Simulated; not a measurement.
# O on the Br site in KBr: how the atoms around it move

O on the Br site in KBr, a crystal with space group Fm3̄m: charge state −1, in a supercell of 64 atoms. The atoms were relaxed with PBE.

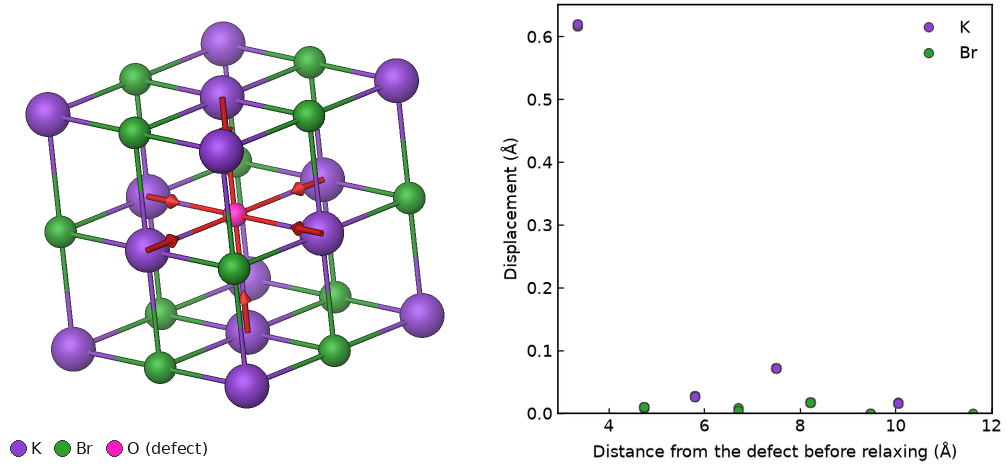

Left: the surroundings of the defect before relaxing, with arrows 2 times as long as the displacements. Right: how far each other atom moves.

The nearest neighbours of the O atom are six K. Their distance from it shrinks from 3.35 to 2.73 Å on average. The largest displacement of another atom is 0.62 Å; beyond 6.7 Å, half the shortest distance between a defect and its periodic image, no atom moves by more than 0.08 Å.

Cost of the run (relaxation of atoms, PBE, K32Br31O, 64 atoms, charge -1, k-mesh 1×1×1, cutoff 420 eV): 1.7 min of wall time on 4 threads of Arm Neoverse V2, shared host.
